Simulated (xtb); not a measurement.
# C2H6SSeSi (SMILES [SiH3]CC(=S)[SeH]): GFN1-xTB

Aim: the vertical singlet–triplet gap of C2H6SSeSi at GFN1-xTB, from 2 runs. 

The results are computed with xtb 6.7.1.

16 further runs of the same task are left out: 16 set aside as unsound or not needed.

**1. The structure to begin with**

C2H6SSeSi: 11 atoms, total charge 0, spin state singlet. As SMILES, `[SiH3]CC(=S)[SeH]`. Geometry: a GFN2-xTB relaxation, a rough one for these elements and not checked as a minimum. This is one conformer, not always the lowest.

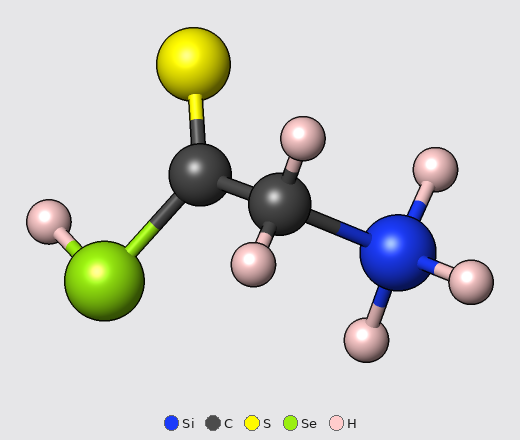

The structure, seen from a chosen angle (silicon blue, carbon dark grey, sulfur yellow, selenium green, hydrogen pink).

**2. Energy and forces at GFN1-xTB**

Input file mol.xyz:

```xyz
11
C2H6SSeSi
Si    -0.03740000    -0.92417000     1.36609000
C      0.85302000     0.20537000     0.07388000
C     -0.00145000     0.38659000    -1.09991000
S     -0.08220000    -0.65377000    -2.34722000
Se    -1.12160000     1.94639000    -1.03158000
H     -1.29380000    -0.27276000     1.73703000
H     -0.26919000    -2.22170000     0.74108000
H      0.87930000    -1.01080000     2.50182000
H      1.07987000     1.16331000     0.54902000
H      1.78444000    -0.28316000    -0.21121000
H     -1.79099000     1.66470000    -2.27900000
```

Started as:

```
xtb mol.xyz --grad -c 0 --gfn1 > mol.out
```

Log:

```text
* xtb version 6.7.1
   ID    Z sym.   atoms
    1   14 Si     1
    2    6 C      2, 3
    3   16 S      4
    4   34 Se     5
    5    1 H      6-11

           -------------------------------------------------
          |                Calculation Setup                |
           -------------------------------------------------

          program call               : xtb mol.xyz --grad -c 0 --gfn1
          coordinate file            : mol.xyz
          omp threads                :                     1

########################################################################
[WARNING] Please study the warnings concerning your input carefully
-1- prog_main_parseArguments: The use of '--gfn1' is discouraged, please use '--gfn 1' next time
########################################################################

           -------------------------------------------------
          |                 G F N 1 - x T B                 |
           -------------------------------------------------

      * Hamiltonian:
        H0-scaling (s, p, d)           1.850000    2.250000    2.000000
        zeta-weighting                 0.000000
      * Dispersion:
        s8                             2.400000
        a1                             0.630000
        a2                             5.000000
        s9                             0.000000
      * Repulsion:
        kExp                           1.500000
        rExp                           1.000000
      * Coulomb:
        alpha                          2.000000
        third order                    atomic
        anisotropic                    false
      * Halogen bond correction:
        rad-scale                      1.300000
        damping                        0.440000

          ...................................................
          :                      SETUP                      :
          :.................................................:
          :  # basis functions                  50          :
          :  # atomic orbitals                  47          :
          :  # shells                           25          :
          :  # electrons                        30          :
          :  # halogen bonds                     0          :
          :  max. iterations                   250          :
          :  Hamiltonian                  GFN1-xTB          :
          :  restarted?                      false          :
          :  GBSA solvation                  false          :
          :  PC potential                    false          :
          :  electronic temp.          300.0000000     K    :
          :  accuracy                    1.0000000          :
          :  -> integral cutoff          0.2500000E+02      :
          :  -> integral neglect         0.1000000E-07      :
          :  -> SCF convergence          0.1000000E-05 Eh   :
          :  -> wf. convergence          0.2000000E-04 e    :
          :  Broyden damping             0.4000000          :
          :  net charge                          0          :
          :  unpaired electrons                  0          :
          ...................................................

 iter      E             dE          RMSdq      gap      omega  full diag
   1    -16.3919292 -0.163919E+02  0.643E+00    2.81       0.0  T
   2    -16.4197923 -0.278631E-01  0.432E+00    1.88       1.0  T
   3    -16.4134599  0.633232E-02  0.239E+00    2.88       1.0  T
   4    -16.4476179 -0.341579E-01  0.287E-01    2.30       1.0  T
   5    -16.4478688 -0.250884E-03  0.120E-01    2.28       1.0  T
   6    -16.4480391 -0.170371E-03  0.195E-02    2.28       1.5  T
   7    -16.4480420 -0.286713E-05  0.117E-02    2.28       2.6  T
   8    -16.4480431 -0.109268E-05  0.276E-03    2.28      10.9  T
   9    -16.4480431 -0.115058E-07  0.101E-03    2.28      29.8  T
  10    -16.4480431 -0.513782E-08  0.241E-04    2.28     125.0  T
  11    -16.4480431 -0.357613E-09  0.825E-05    2.28     365.6  T
  12    -16.4480431 -0.498801E-10  0.827E-06    2.28    3647.4  T

   *** convergence criteria satisfied after 12 iterations ***

         #    Occupation            Energy/Eh            Energy/eV
      -------------------------------------------------------------
         1        2.0000           -0.8933335             -24.3088
       ...           ...                  ...                  ...
         9        2.0000           -0.4830948             -13.1457
        10        2.0000           -0.4791079             -13.0372
        11        2.0000           -0.4787685             -13.0280
        12        2.0000           -0.4626732             -12.5900
        13        2.0000           -0.4260137             -11.5924
        14        2.0000           -0.3917079             -10.6589
        15        2.0000           -0.3666972              -9.9783 (HOMO)
        16                         -0.2828340              -7.6963 (LUMO)
        17                         -0.2083190              -5.6686
        18                         -0.2054318              -5.5901
        19                         -0.1856804              -5.0526
        20                         -0.1812224              -4.9313
       ...                                ...                  ...
        47                          1.3600360              37.0085
      -------------------------------------------------------------
                  HL-Gap            0.0838631 Eh            2.2820 eV
             Fermi-level           -0.3247656 Eh           -8.8373 eV

 SCC (total)                   0 d,  0 h,  0 min,  0.021 sec
 SCC setup                      ...        0 min,  0.000 sec (  0.746%)
 Dispersion                     ...        0 min,  0.000 sec (  0.316%)
 classical contributions        ...        0 min,  0.000 sec (  0.130%)
 integral evaluation            ...        0 min,  0.006 sec ( 28.463%)
 iterations                     ...        0 min,  0.007 sec ( 35.259%)
 molecular gradient             ...        0 min,  0.007 sec ( 34.156%)
 printout                       ...        0 min,  0.000 sec (  0.847%)

         :::::::::::::::::::::::::::::::::::::::::::::::::::::
         ::                     SUMMARY                     ::
         :::::::::::::::::::::::::::::::::::::::::::::::::::::
         :: total energy             -16.325213542014 Eh    ::
         :: gradient norm              0.036190684412 Eh/a0 ::
         :: HOMO-LUMO gap              2.282032429800 eV    ::
         ::.................................................::
         :: SCC energy               -16.448043123061 Eh    ::
         :: -> electrostatic           0.013898518419 Eh    ::
         :: repulsion energy           0.128275954161 Eh    ::
         :: dispersion energy         -0.005446373114 Eh    ::
         :: halogen bond corr.         0.000000000000 Eh    ::
         :: add. restraining           0.000000000000 Eh    ::
         :: total charge              -0.000000000000 e     ::
         :::::::::::::::::::::::::::::::::::::::::::::::::::::

           -------------------------------------------------
          |                Property Printout                |
           -------------------------------------------------

    * Orbital Energies and Occupations

         #    Occupation            Energy/Eh            Energy/eV
      -------------------------------------------------------------
         1        2.0000           -0.8933335             -24.3088
       ...           ...                  ...                  ...
         3        2.0000           -0.6614710             -17.9995
         4        2.0000           -0.6247964             -17.0016
         5        2.0000           -0.5801202             -15.7859
         6        2.0000           -0.5475535             -14.8997
         7        2.0000           -0.5195266             -14.1370
         8        2.0000           -0.5028939             -13.6844
         9        2.0000           -0.4830948             -13.1457
        10        2.0000           -0.4791079             -13.0372
        11        2.0000           -0.4787685             -13.0280
        12        2.0000           -0.4626732             -12.5900
        13        2.0000           -0.4260137             -11.5924
        14        2.0000           -0.3917079             -10.6589
        15        2.0000           -0.3666972              -9.9783 (HOMO)
        16                         -0.2828340              -7.6963 (LUMO)
        17                         -0.2083190              -5.6686
        18                         -0.2054318              -5.5901
        19                         -0.1856804              -5.0526
        20                         -0.1812224              -4.9313
        21                         -0.1478342              -4.0228
        22                         -0.1140882              -3.1045
        23                         -0.1044176              -2.8413
        24                         -0.0922051              -2.5090
        25                         -0.0819428              -2.2298
        26                         -0.0746225              -2.0306
       ...                                ...                  ...
        47                          1.3600360              37.0085
      -------------------------------------------------------------
                  HL-Gap            0.0838631 Eh            2.2820 eV
             Fermi-level           -0.3247656 Eh           -8.8373 eV

  Mulliken/CM5 charges         n(s)   n(p)   n(d)
     1Si    0.27054 -0.03128   1.314  1.889  0.527
     2C    -0.15974 -0.22585   1.033  3.127  0.000
     3C     0.12578  0.13284   1.146  2.728  0.000
     4S    -0.24044 -0.26443   1.921  4.323 -0.004
     5Se    0.00936 -0.03721   1.939  4.081 -0.030
     6H    -0.06706  0.01828   1.067  0.000  0.000
     7H    -0.05567  0.03058   1.056  0.000  0.000
     8H    -0.06623  0.01884   1.066  0.000  0.000
     9H     0.05365  0.11316   0.946  0.000  0.000
    10H     0.06670  0.12664   0.933  0.000  0.000
    11H     0.06310  0.11843   0.937  0.000  0.000

Wiberg/Mayer (AO) data.
largest (>0.10) Wiberg bond orders for each atom

 ---------------------------------------------------------------------------
     #   Z sym  total        # sym  WBO       # sym  WBO       # sym  WBO
 ---------------------------------------------------------------------------
     1  14 Si   4.055 --     2 C    0.963     6 H    0.935     7 H    0.934
                             8 H    0.933
     2   6 C    3.963 --     3 C    1.060     1 Si   0.963     9 H    0.924
                            10 H    0.913
     3   6 C    3.951 --     4 S    1.731     5 Se   1.060     2 C    1.060
     4  16 S    2.081 --     3 C    1.731     5 Se   0.157
     5  34 Se   2.251 --     3 C    1.060    11 H    0.986     4 S    0.157
     6   1 H    0.992 --     1 Si   0.935
     7   1 H    0.993 --     1 Si   0.934
     8   1 H    0.990 --     1 Si   0.933
     9   1 H    1.003 --     2 C    0.924
    10   1 H    1.012 --     2 C    0.913
    11   1 H    1.024 --     5 Se   0.986
 ---------------------------------------------------------------------------

Topologies differ in total number of bonds
Writing topology from bond orders to xtbtopo.mol

 dipole moment from electron density (au)
     X       Y       Z
   0.0706   0.6366   0.7204  total (Debye):    2.450

           -------------------------------------------------
          | TOTAL ENERGY              -16.325213542014 Eh   |
          | GRADIENT NORM               0.036190684412 Eh/α |
          | HOMO-LUMO GAP               2.282032429800 eV   |
           -------------------------------------------------

------------------------------------------------------------------------
------------------------------------------------------------------------
 total:
 * wall-time:     0 d,  0 h,  0 min,  0.031 sec
 *  cpu-time:     0 d,  0 h,  0 min,  0.031 sec
 * ratio c/w:     1.000 speedup
 SCF:
 * wall-time:     0 d,  0 h,  0 min,  0.021 sec
 *  cpu-time:     0 d,  0 h,  0 min,  0.021 sec
 * ratio c/w:     1.000 speedup
```

Standard error:

```text
normal termination of xtb
```

Run time: 0.059 s. Hardware: 1 thread of Intel Xeon Platinum 8559C (Emerald Rapids), shared host.

(Part 1 of 2 ends here.)
